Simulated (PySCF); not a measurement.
Spin–spin coupling calculation, with input and output: C5H13NSi

System: C5H13NSi.
Method: B3LYP/6-31G* indirect spin-spin coupling, non-relativistic, gas phase (PySCF 2.14.0).

The geometry comes from this level: GFN2-xTB. It belongs to a series of runs on one base structure; here: B3LYP/6-31G*; conv 1e-08.

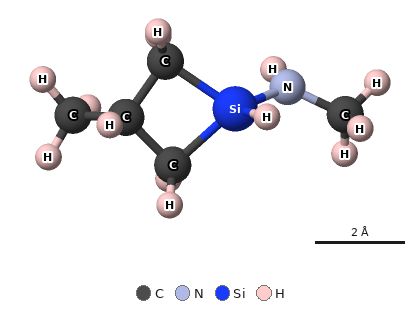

*The input geometry (ball-and-stick view, seen at a tilt).*

## Input
```
{"job": {"kind": "j", "xc": "B3LYP", "basis": "6-31G*", "scf": {"conv": 1e-08}}, "charge": 0, "multiplicity": 1}
C      3.268586    -0.656628     0.346826
N      2.073106    -0.490794    -0.441268
Si     0.812697     0.603722    -0.044820
C     -0.585593     0.681499    -1.330137
C     -1.648427     0.595732    -0.215535
C     -2.794576    -0.356845    -0.509625
C     -0.753958     0.168478     0.969661
H      3.532339     0.303593     0.782179
H      3.139439    -1.378029     1.161016
H      4.093128    -0.992575    -0.284662
H      1.837808    -1.331766    -0.946277
H      1.461509     1.859415     0.335437
H     -0.666645     1.573602    -1.944225
H     -0.636306    -0.177175    -1.996797
H     -2.053175     1.592550    -0.023808
H     -2.415168    -1.358395    -0.707334
H     -3.355599    -0.024600    -1.381620
H     -3.477309    -0.408167     0.337181
H     -0.968429     0.702507     1.892723
H     -0.868575    -0.895446     1.178657
```

The first line tells a small driver script what to run in PySCF; the rest is the geometry in Å.

Hardware: 1 CPU thread, shared host.

Launch command:
```bash
OMP_NUM_THREADS=1 python <driver script> task.json out
```

## Log
```
final grid: 148800 points
cycle   1  E = -542.4916140247  dE =  6.426e-01  |g| = 6.399e-01  |ddm| = 3.852e+00
cycle   2  E = -542.4263537663  dE =  6.526e-02  |g| = 8.141e-01  |ddm| = 1.533e+00
cycle   3  E = -542.5984719176  dE = -1.721e-01  |g| = 6.089e-02  |ddm| = 9.137e-01
cycle   4  E = -542.5992186850  dE = -7.468e-04  |g| = 2.668e-02  |ddm| = 8.009e-02
cycle   5  E = -542.5993715784  dE = -1.529e-04  |g| = 7.609e-03  |ddm| = 2.585e-02
cycle   6  E = -542.5993839864  dE = -1.241e-05  |g| = 2.579e-03  |ddm| = 9.773e-03
cycle   7  E = -542.5993855587  dE = -1.572e-06  |g| = 4.409e-04  |ddm| = 2.690e-03
cycle   8  E = -542.5993856110  dE = -5.235e-08  |g| = 5.700e-05  |ddm| = 6.403e-04
cycle   9  E = -542.5993856119  dE = -8.890e-10  |g| = 1.554e-05  |ddm| = 9.557e-05
converged SCF energy = -542.5993856119

Indirect spin-spin couplings (Hz)
  i      j    bonds     total        FC       PSO       DSO        SD
  0 C    1 N    1    -13.222   -12.463    -0.159    -0.087    -0.513
  0 C    2 Si   2      0.014    -0.291     0.254     0.023     0.028
  0 C    3 C    3      2.545     2.623    -0.009    -0.068         -
  0 C    6 C    3     -0.374    -0.351     0.010    -0.033         -
  0 C    7 H    1    145.711   144.354     0.584     0.773         -
  0 C    8 H    1    145.155   143.781     0.631     0.742         -
  0 C    9 H    1    147.224   145.891     0.609     0.724         -
  0 C   10 H    2     -0.544    -0.576     0.441    -0.409         -
  0 C   11 H    3      1.768     1.773    -0.011     0.006         -
  0 C   13 H    4     -0.390    -0.291     0.104    -0.204         -
  0 C   18 H    4     -0.169    -0.085     0.069    -0.152         -
  1 N    2 Si   1     15.438    17.770    -2.560     0.049     0.178
  1 N    3 C    2     -3.137    -3.159     0.024     0.003    -0.005
  1 N    4 C    3     -0.878    -0.951     0.046     0.023     0.003
  1 N    5 C    4     -0.292    -0.305    -0.005     0.014     0.005
  1 N    6 C    2     -1.342    -1.199    -0.053     0.016    -0.106
  1 N    7 H    2     -0.959    -0.752    -0.228     0.037    -0.016
  1 N    8 H    2      0.193     0.291    -0.193     0.078     0.017
  1 N    9 H    2     -0.685    -0.558    -0.193     0.066    -0.000
  1 N   10 H    1    -75.927   -72.380    -2.758    -0.473    -0.315
  1 N   11 H    2     -6.677    -6.863     0.113     0.059     0.013
  1 N   12 H    3     -0.557    -0.615    -0.027     0.094    -0.009
  1 N   13 H    3     -0.338    -0.303    -0.005    -0.050     0.021
  1 N   18 H    3     -0.220    -0.290    -0.034     0.129    -0.025
  1 N   19 H    3     -0.432    -0.424     0.018    -0.008    -0.018
  2 Si   3 C    1    -55.013   -53.877     0.060    -0.116    -1.080
  2 Si   4 C    2      4.703     4.531     0.147    -0.043     0.069
  2 Si   5 C    3     -9.894    -9.966     0.025     0.036     0.012
  2 Si   6 C    1    -48.715   -47.768    -0.019    -0.115    -0.813
  2 Si   7 H    3     -3.324    -3.512     0.214    -0.078     0.053
  2 Si   8 H    3      0.242     0.097     0.052     0.111    -0.017
  2 Si   9 H    3     -8.616    -8.740    -0.112     0.290    -0.054
  2 Si  10 H    2     -3.538    -4.760     0.945     0.260     0.017
  2 Si  11 H    1   -186.014  -186.325     1.163    -0.430    -0.422
  2 Si  12 H    2      6.471     6.748    -0.115     0.094    -0.256
  2 Si  13 H    2      5.690     5.882    -0.094     0.058    -0.156
  2 Si  14 H    3     -1.553    -1.666    -0.036     0.083     0.066
  2 Si  15 H    4      0.655     0.530     0.021     0.049     0.054
  2 Si  16 H    4      0.175     0.100    -0.129     0.195     0.008
  2 Si  17 H    4      0.225     0.150    -0.132     0.195     0.014
  2 Si  18 H    2      5.146     5.392    -0.141     0.103    -0.208
  2 Si  19 H    2      6.089     6.315    -0.115     0.047    -0.159
  3 C    4 C    1     42.518    41.862     0.398     0.258         -
  3 C    5 C    2     -0.520    -0.400    -0.134     0.014         -
  3 C    6 C    2      6.487     6.637    -0.197     0.047         -
  3 C    8 H    4      0.436     0.582     0.095    -0.241         -
  3 C    9 H    4     -0.257    -0.139     0.096    -0.213         -
  3 C   10 H    3     -0.088    -0.121    -0.053     0.086         -
  3 C   11 H    2      1.448     1.696    -0.002    -0.246         -
  3 C   12 H    1    139.979   137.975     1.032     0.972         -
  3 C   13 H    1    142.292   140.177     1.076     1.040         -
  3 C   14 H    2     -1.638    -1.827     0.204    -0.016         -
  3 C   15 H    3      2.853     2.782    -0.013     0.084         -
  3 C   16 H    3      1.416     1.377    -0.008     0.047         -
  3 C   17 H    3      8.803     8.933     0.259    -0.389         -
  3 C   18 H    3      9.735     9.949     0.170    -0.384         -
  3 C   19 H    3      0.163     0.288     0.044    -0.169         -
  4 C    5 C    1     48.761    48.959    -0.418     0.219         -
  4 C    6 C    1     42.493    41.933     0.304     0.256         -
  4 C    9 H    5     -0.233    -0.124     0.126    -0.235         -
  4 C   11 H    3     -0.464    -0.283     0.022    -0.202         -
  4 C   12 H    2     -2.507    -2.633     0.179    -0.053         -
  4 C   13 H    2     -3.500    -3.773     0.270     0.002         -
  4 C   14 H    1    151.401   149.655     0.567     1.179         -
  4 C   15 H    2     -2.998    -3.036     0.074    -0.036         -
  4 C   16 H    2     -2.976    -2.989     0.077    -0.063         -
  4 C   17 H    2     -3.112    -3.124     0.075    -0.063         -
  4 C   18 H    2     -2.241    -2.353     0.162    -0.051         -
  4 C   19 H    2     -3.625    -3.884     0.247     0.011         -
  5 C    6 C    2     -0.686    -0.562    -0.137     0.013         -
  5 C   11 H    4      1.060     1.225     0.149    -0.313         -
  5 C   12 H    3      1.336     1.421     0.130    -0.215         -
  5 C   13 H    3      7.783     7.663    -0.057     0.177         -
  5 C   14 H    2     -1.634    -1.626     0.113    -0.122         -
  5 C   15 H    1    142.780   141.119     0.899     0.763         -
  5 C   16 H    1    139.378   137.708     0.953     0.717         -
  5 C   17 H    1    139.815   138.151     0.947     0.717         -
  5 C   18 H    3      1.268     1.350     0.125    -0.207         -
  5 C   19 H    3      7.920     7.799    -0.060     0.181         -
  6 C    8 H    4      1.050     1.063    -0.028     0.015         -
  6 C    9 H    4      0.394     0.527     0.124    -0.257         -
  6 C   10 H    3     -1.325    -1.279     0.068    -0.115         -
  6 C   11 H    2      8.935     9.167    -0.033    -0.200         -
  6 C   12 H    3      9.252     9.465     0.169    -0.382         -
  6 C   13 H    3     -0.103     0.026     0.050    -0.180         -
  6 C   14 H    2     -1.533    -1.698     0.185    -0.020         -
  6 C   15 H    3      2.745     2.685    -0.017     0.078         -
  6 C   16 H    3      8.571     8.705     0.257    -0.392         -
  6 C   17 H    3      1.388     1.350    -0.008     0.046         -
  6 C   18 H    1    139.500   137.523     1.025     0.952         -
  6 C   19 H    1    141.586   139.496     1.073     1.017         -
  7 H    8 H    2    -14.114   -13.099     1.347    -2.362         -
  7 H    9 H    2    -15.653   -14.545     1.368    -2.476         -
  7 H   10 H    3     12.843    14.124     2.308    -3.590         -
  7 H   11 H    4      0.636    -0.214    -0.853     1.703         -
  7 H   12 H    5     -0.509    -0.061     0.299    -0.746         -
  7 H   13 H    5     -0.528    -0.001     0.451    -0.977         -
  7 H   14 H    6     -0.389    -0.003     0.301    -0.687         -
  7 H   15 H    7     -0.281    -0.001     0.294    -0.573         -
  7 H   16 H    7     -0.320     0.007     0.397    -0.723         -
  7 H   17 H    7     -0.277     0.011     0.345    -0.633         -
  7 H   18 H    5     -0.210     0.003     0.057    -0.270         -
  7 H   19 H    5     -0.342    -0.017     0.208    -0.534         -
  8 H    9 H    2    -10.916    -9.842     1.429    -2.503         -
  8 H   10 H    3      0.459     0.900     0.506    -0.948         -
  8 H   11 H    4     -0.480    -0.030     0.360    -0.810         -
  8 H   12 H    5     -0.650    -0.086     0.559    -1.122         -
  8 H   13 H    5     -0.350    -0.008     0.336    -0.679         -
  8 H   14 H    6     -0.413    -0.012     0.432    -0.833         -
  8 H   16 H    7     -0.232     0.031     0.350    -0.613         -
  9 H   10 H    3      2.971     3.227     0.274    -0.530         -
  9 H   11 H    4     -0.276     0.161     0.512    -0.949         -
  9 H   12 H    5     -0.321     0.072     0.409    -0.801         -
  9 H   13 H    5     -0.245     0.007     0.290    -0.543         -
  9 H   14 H    6     -0.452    -0.008     0.522    -0.965         -
  9 H   15 H    7     -0.181    -0.005     0.224    -0.400         -
  9 H   16 H    7     -0.276    -0.007     0.370    -0.639         -
  9 H   17 H    7     -0.297    -0.011     0.394    -0.681         -
  9 H   18 H    5     -0.357     0.128     0.538    -1.023         -
  9 H   19 H    5     -0.309     0.044     0.410    -0.764         -
 10 H   11 H    3      6.501     8.232     1.195    -2.926         -
 10 H   12 H    4     -0.399     0.062     0.424    -0.885         -
 10 H   13 H    4      0.591    -0.003    -0.918     1.512         -
 10 H   14 H    5     -0.583     0.036     0.671    -1.290         -
 10 H   15 H    6      0.286     0.008    -0.439     0.718         -
 10 H   16 H    6     -0.201    -0.041     0.210    -0.370         -
 10 H   17 H    6     -0.245    -0.011     0.305    -0.540         -
 10 H   18 H    4     -0.781    -0.047     0.668    -1.402         -
 11 H   12 H    3      2.562     2.809    -0.089    -0.159         -
 11 H   13 H    3      2.383     3.792     0.674    -2.083         -
 11 H   14 H    4      0.283     0.471    -0.070    -0.119         -
 11 H   15 H    5     -0.369     0.404     0.503    -1.275         -
 11 H   16 H    5     -0.374     0.176     0.521    -1.071         -
 11 H   17 H    5     -0.601    -0.062     0.515    -1.053         -
 11 H   18 H    3      0.899     1.074    -0.098    -0.077         -
 11 H   19 H    3      2.369     3.694     0.657    -1.983         -
 12 H   13 H    2    -17.549   -17.016     1.266    -1.799         -
 12 H   14 H    3      9.525     9.335    -0.406     0.596         -
 12 H   15 H    4     -0.688    -0.195     0.754    -1.246         -
 12 H   16 H    4     -0.249    -0.225    -0.092     0.068         -
 12 H   17 H    4     -0.884    -0.318     0.955    -1.521         -
 12 H   18 H    4      3.162     3.797     0.860    -1.495         -
 12 H   19 H    4     -2.368    -1.521     1.168    -2.015         -
 13 H   14 H    3      7.292     8.142     1.382    -2.233         -
 13 H   15 H    4      0.287    -0.340    -1.037     1.664         -
 13 H   17 H    4     -0.190     0.347     0.911    -1.448         -
 13 H   18 H    4     -2.368    -1.520     1.160    -2.008         -
 13 H   19 H    4      0.547     0.684     0.098    -0.235         -
 14 H   15 H    3     10.688    11.757     1.614    -2.684         -
 14 H   16 H    3      2.961     3.161     0.050    -0.250         -
 14 H   17 H    3      2.946     3.148     0.053    -0.256         -
 14 H   18 H    3      9.183     9.005    -0.393     0.571         -
 14 H   19 H    3      7.515     8.370     1.387    -2.243         -
 15 H   16 H    2    -14.537   -13.507     1.338    -2.368         -
 15 H   17 H    2    -14.534   -13.500     1.342    -2.375         -
 15 H   18 H    4     -0.684    -0.195     0.737    -1.227         -
 15 H   19 H    4      0.280    -0.355    -1.050     1.685         -
 16 H   17 H    2    -14.873   -13.805     1.415    -2.483         -
 16 H   18 H    4     -0.896    -0.329     0.948    -1.515         -
 17 H   18 H    4     -0.228    -0.219    -0.121     0.113         -
 18 H   19 H    2    -17.523   -16.983     1.257    -1.797         -
```

## Results in brief

- outcome: converged
- total energy: −542.599386 hartree
- HOMO: −6.00 eV
- LUMO: 1.26 eV
- dipole moment: 1.11 D
- wall time: 14 s
- peak memory: 0.79 GiB

Settings chosen away from the usual ones: B3LYP/6-31G*; conv 1e-08.

Hardware used: one thread of AMD EPYC 9R45. The machine was shared with other jobs.
